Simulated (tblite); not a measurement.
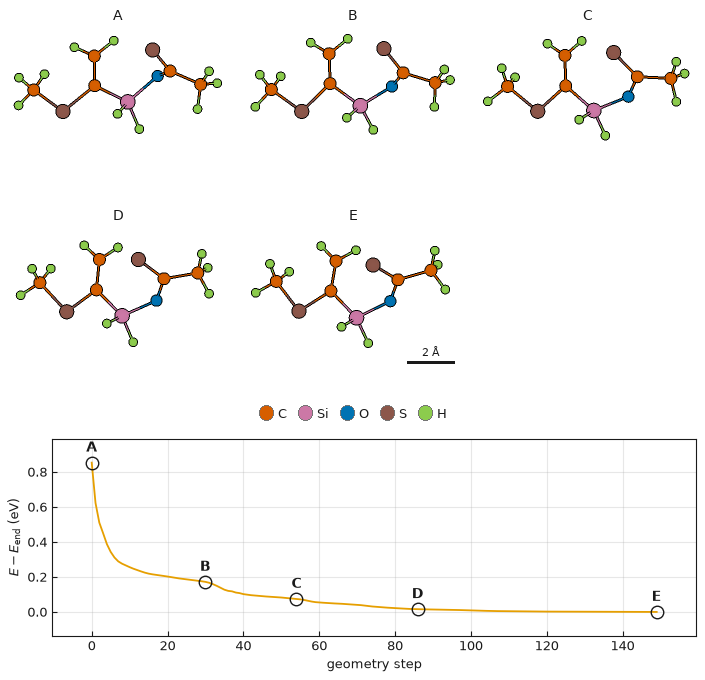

Frames of a relaxation of C₅H₁₀OS₂Si, marked on the history of the run. A ball-and-stick model, seen at a tilt.

The calculation used GFN2-xTB geometry optimisation, gas phase in tblite 0.8.0. 

**Describe the path.**

The largest moves after the best rigid fit, 1.20 Å, are those of H atoms. By element the largest moves are H 1.20 Å, O 1.16 Å, S 0.92 Å, Si 0.80 Å, C 0.79 Å. Some distances before and after: S–Si 3.607 → 3.248 Å, C–O 1.398 → 1.312 Å, O–Si 1.724 → 1.658 Å, C–Si 1.827 → 1.887 Å. Bond angles that change, for instance: O–Si–H 108.5° → 96.5°, Si–O–C 119.7° → 129.6°, H–Si–H 106.2° → 115.0°. Among other motions, groups turn about C–O by about 75°, O–Si by about 50°, C–S by about 25°. Over 149 geometry steps the energy falls by 0.853 eV. From step 0 to 30: the O atom moves most (0.50 Å), energy −0.681 eV. From step 30 to 54: the O atom moves most (0.46 Å), energy −0.098 eV. From step 54 to 86: an H atom moves most (0.52 Å), energy −0.059 eV. From step 86 to 149: an S atom moves most (0.36 Å), energy −0.016 eV.

```tsv
step	E − E(0), eV
0	0.0000
1	-0.2303
2	-0.3426
3	-0.4030
4	-0.4655
5	-0.5099
6	-0.5420
7	-0.5642
8	-0.5774
9	-0.5873
10	-0.5972
17	-0.6412
25	-0.6667
32	-0.6945
39	-0.7454
47	-0.7661
54	-0.7787
61	-0.8004
69	-0.8107
76	-0.8254
83	-0.8350
90	-0.8389
98	-0.8427
105	-0.8474
112	-0.8495
120	-0.8510
127	-0.8515
134	-0.8519
142	-0.8528
149	-0.8530
```

The GFN2-xTB geometry optimisation behind this (19 atoms in its input) took 2.7 s of wall time on one thread of Arm Neoverse N1, with a peak memory of 0.18 GiB. The host was shared, so the time is rough.
